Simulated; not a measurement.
A series of calculations on SiH₄O and related structures

### Relaxation

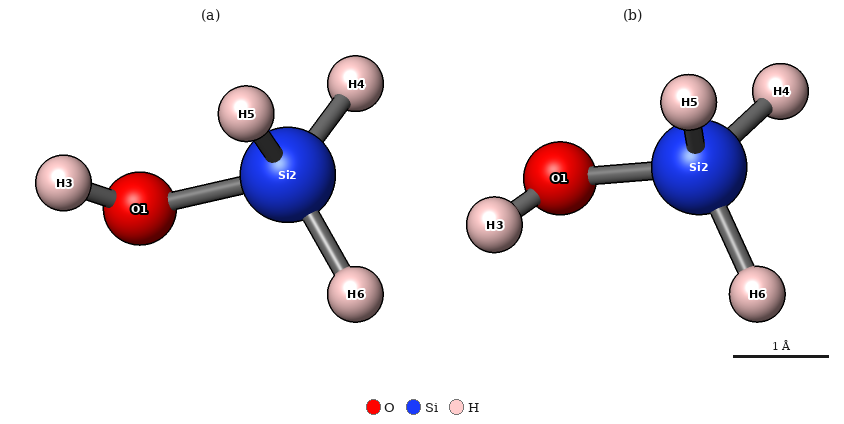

The structure of SiH4O before (left) and after (right) a relaxation, at one scale.

Style: ball-and-stick. Shown at a tilt.

It is one of the separated products of a reaction.

Level of theory: RKS PBE0-D4/def2-TZVP.

Input
```yaml
crystal:
  periodic: [false, false, false]
  atoms:
    - {symbol: O, position_ang: [0.105610, -0.079739, -0.258418]}
    - {symbol: Si, position_ang: [-0.958901, 0.193912, -1.610932]}
    - {symbol: H, position_ang: [0.994788, -0.489091, -0.458938]}
    - {symbol: H, position_ang: [-1.192065, 1.637436, -1.766419]}
    - {symbol: H, position_ang: [-0.101618, -0.321276, -2.703911]}
    - {symbol: H, position_ang: [-2.165275, -0.633147, -1.459303]}
basis:
  gaussian: {orbitals: def2-TZVP}
hamiltonian: {xc: pbe0, dispersion: d4}
relax: {f_tol: 0.005, max_steps: 200}
```

Launched with:
```bash
dft run in.yaml --threads 4 --pin off --events-out ev --progress --plain --max-ram 46080MiB --backend cpu
```

> What changed between the two?

The energy falls by 0.277 eV in 13 geometry steps. The largest force component goes from 2.6 to 0.00025 eV/Å. The forces were under the threshold at step 5 (counted from 0), but the run went on from there. H3 moves most after the best rigid fit: 0.46 Å. Largest moves by element: H 0.46 Å, O 0.32 Å, Si 0.14 Å. Among the contacts that change: O1–Si2 1.743 → 1.648 Å, O1–H3 0.999 → 0.958 Å, Si2–H6 1.470 → 1.489 Å, Si2–H4 1.470 → 1.480 Å. Bond angles that change, for instance: O1–Si2–H5 99.5° → 111.7°, H4–Si2–H6 115.7° → 109.9°, O1–Si2–H4 109.5° → 105.9°. Among other motions, groups turn about O1–Si2 by about 60°. The run took about 17 core-seconds on a shared host.

### Relaxation

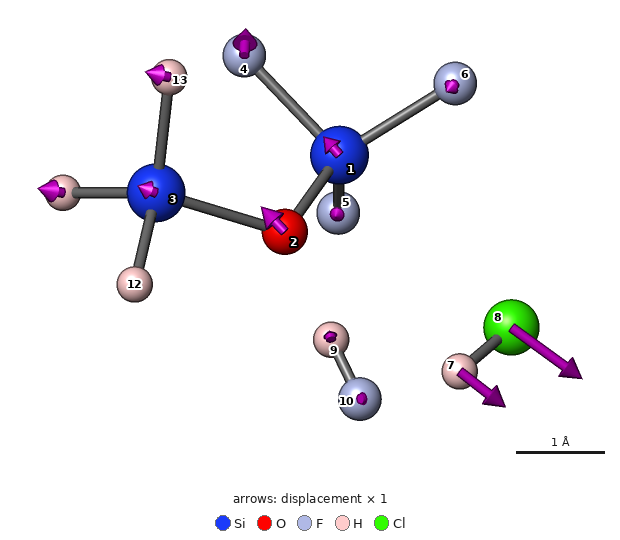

A relaxation of Si2H5OClF4 (started from a transition state, displaced along its imaginary mode). The starting structure is drawn; purple arrows show the displacements, at their true length. The two geometries are superimposed by the best rigid fit.

The picture is a ball-and-stick view, seen from a free direction.

Theory: RKS PBE0-D4/def2-TZVP. Settings: force threshold 0.005 eV/Å; at most 200 steps.

> Atoms of which element are displaced furthest, and by how much?

Chlorine: up to 1.02 Å, against 0.68 Å for hydrogen.

> What happened in the run?

The Cl atom moves most after the best rigid fit: 1.02 Å. Largest moves by element: Cl 1.02 Å, H 0.68 Å, F 0.43 Å, O 0.41 Å, Si 0.29 Å. Some distances before and after: Cl–Si 2.796 → 4.082 Å, H–O 1.465 → 1.723 Å, Cl–H 1.166 → 1.290 Å, F–H 0.817 → 0.939 Å. Among the angles between lasting bonds that change: Si–O–Si 120.7° → 133.9°, O–Si–F 100.5° → 108.9°, O–Si–F 116.9° → 110.1°. The energy falls by 1.580 eV in 12 geometry steps. The largest force component goes from 10 to 0.003 eV/Å.

### Reaction

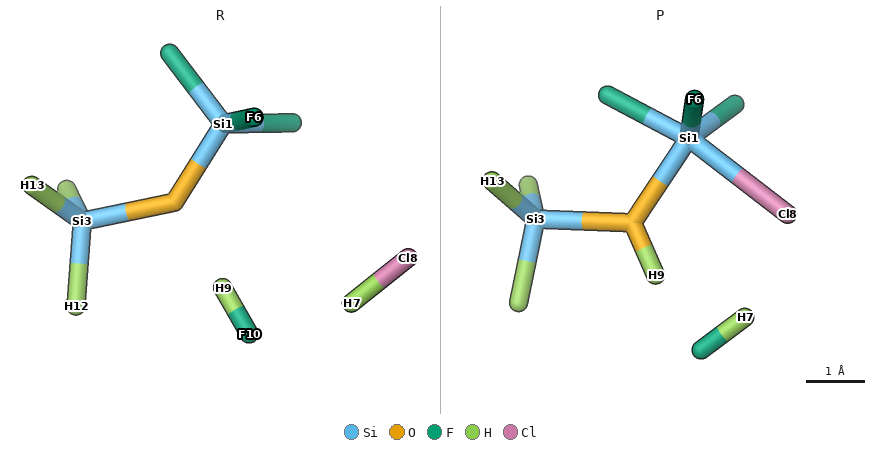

Reactant (R) and product (P) of one elementary step of Si$_{2}$H$_{5}$OClF$_{4}$. A stick model, seen at a tilt.

Stationary points at PBE0-D4/def2-TZVP, single-point energies with CCSD(T)/CBS, RPA@PBE, PBE-D4, BLYP-D4 (def2-TZVPP where no basis is named). The energies are electronic, without zero-point or thermal terms, and both ends are the minima reached downhill from the saddle, with any fragments still in contact. CCSD(T)/CBS stands for a frozen-core estimate: MP2 correlation extrapolated from def2-TZVPP and def2-QZVPP, CCSD(T) minus MP2 from the smaller set.

Q: Predict the saddle point between them and the barrier.

A: Counted by bonded pieces, R holds HCl + HF + Si₂H₃OF₃ and P holds HF + Si₂H₄ClOF₃. From R over the saddle to P, bonds form: Cl–Si (4.08 → 2.49 → 2.22 Å), H–O (1.72 → 1.17 → 1.00 Å), F–H (1.92 → 1.15 → 0.96 Å). Bonds break: Cl–H (1.29 → 1.54 → 1.95 Å), F–H (0.94 → 1.16 → 1.55 Å). The saddle has one imaginary mode, 792i cm⁻¹. With CCSD(T)/CBS the barrier is 23.5 kcal/mol from R and 7.6 kcal/mol from P, and P lies 15.9 kcal/mol above R.

```tsv
level	barrier from R (kcal/mol)	barrier from P (kcal/mol)	P less R (kcal/mol)
CCSD(T)/CBS	23.5	7.6	15.9
RPA@PBE	24.4	5.3	19.1
PBE-D4	13.7	2.6	11.1
BLYP-D4	19.6	2.9	16.7
```

Against CCSD(T)/CBS, RPA@PBE comes closest on the barrier from R (+0.9 kcal/mol) and PBE-D4 misses most (−9.8 kcal/mol).

The saddle point in the same view, with dashed sticks for the bonds that form or break:

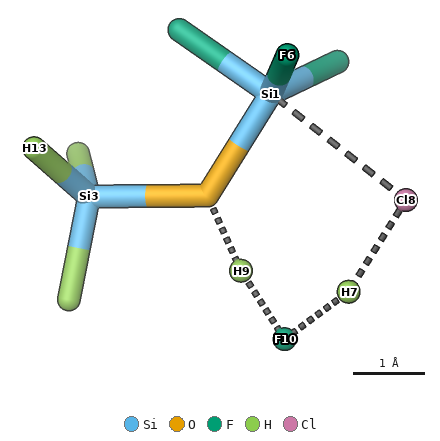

Hardware for the timed run behind this: 4 threads of AMD EPYC 7R13. The machine was shared with other jobs. The program was a development build.
